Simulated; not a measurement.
**COSe (SMILES O=C=[Se]) (triplet): density, localisation and related maps**

Input file:

```
crystal:
  periodic: [false, false, false]
  atoms:
    - {symbol: C, position_ang: [1.596676, -0.563025, -0.461396]}
    - {symbol: O, position_ang: [1.625503, -0.806284, 0.674855]}
    - {symbol: Se, position_ang: [-0.093695, -0.209618, -1.484272]}
basis:
  gaussian:
    orbitals: def2-TZVPD
magnetization:
  spin_polarized: true
  initial_magnetization: 2
output: {forces: true, orbitals: {seedname: orbitals}}
hamiltonian:
  xc: pbe0
```

Launched as:

```sh
dft run input.yaml --threads 1 --pin off --max-ram 2610MiB --events-out events.jsonl --progress --plain --runs-dir runs
```

Geometry: PBE0-D3(BJ)/def2-SVP.

Computed with an electronic-structure code, isolated molecule in a Gaussian basis; Kohn-Sham density functional theory, functional PBE0.

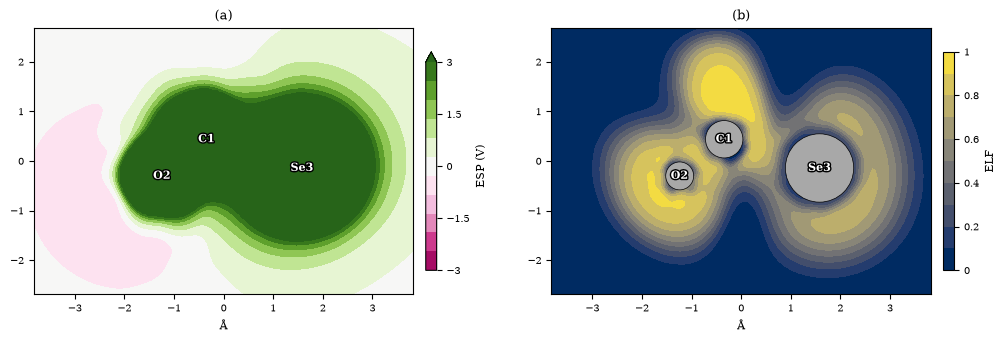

Figure 1. (a) molecular electrostatic potential; (b) electron localisation function on the molecular plane. Grey discs cover the atomic cores in the ELF map.

Question: Interpret the plot.

Answer: The plane passes through C, O and Se nuclei. C–O (1.16 Å): the ELF peaks at about 0.85 between the atoms: a multiple bond. C–Se (2.01 Å): the ELF peaks at about 0.85 between the atoms (localised, covalent bonding). The ELF also peaks beside O2 and C1, away from the bonds: non-bonding electrons, paired or unpaired. In this plane, outside the dense part of the molecule, the potential is most negative (−0.7 V) near O2.

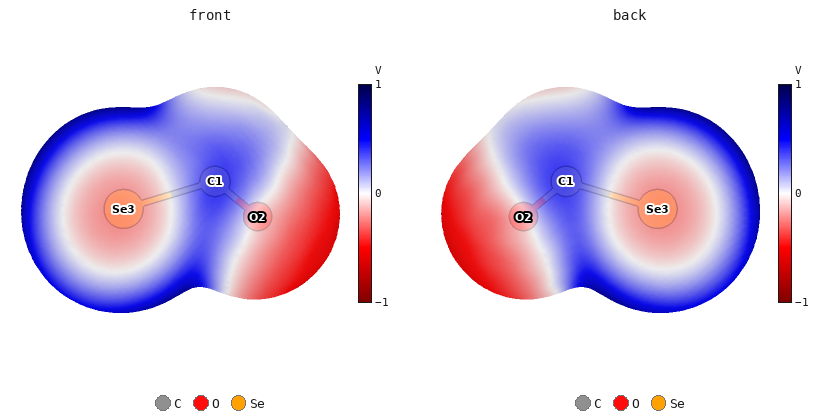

Figure 2. The molecular electrostatic potential painted on the density surface at 0.001 e/bohr³, seen from the front and from behind; the colour scale runs from red (negative) to blue (positive).

Question: Describe the electrostatic potential map.

Answer: The most negative region (about −0.6 V) lies over O2, the most positive (about +0.8 V) over Se3.

Question: What dipole moment does the calculation give?

Answer: Its dipole moment is 1.07 D.

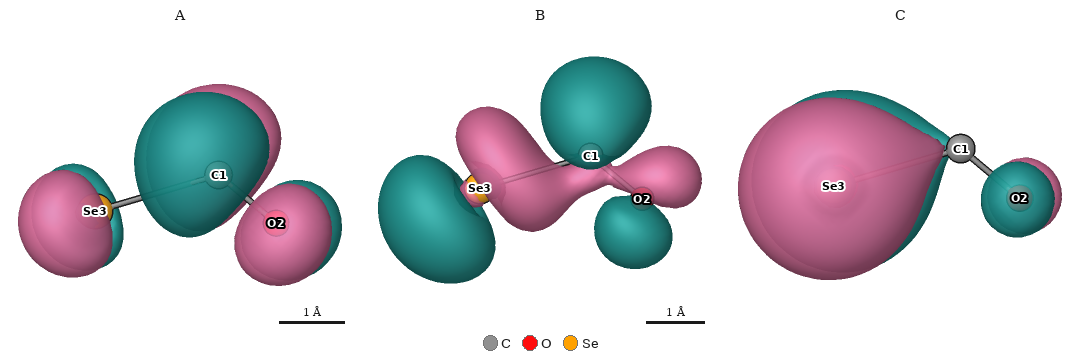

Figure 3. Three frontier orbitals at ±0.1 Å⁻³ᐟ² (teal and pink are the two phases), in no order.

Question: Order the three orbitals by energy and name them. All are α orbitals.

Answer: C is the HOMO−1 (α) (−8.09 eV). Its weight (Hirshfeld) is mainly on Se3 (about 90 %); it changes sign across the molecular plane (π type). B is the HOMO (α) (−6.78 eV). It lies mainly on Se3 (about 40 %), C1 (about 40 %) and O2 (about 20 %); it is symmetric in the molecular plane (an in-plane orbital: σ, lone-pair or in-plane π type). A is the LUMO (α) (−1.27 eV). Its weight (Hirshfeld) is mainly on C1 (about 55 %), O2 (about 30 %) and Se3 (about 20 %); it changes sign across the molecular plane (π type); π-antibonding (a node) across C1–O2 and C1–Se3.

Question: What is the gap between the highest occupied and lowest empty α orbitals?

Answer: 5.51 eV between the orbital energies.

Time and hardware: the run behind this (3 atoms in its input) took 26 s of wall time on one thread of Arm Neoverse N1. The host was shared with other jobs. The program was a development build.
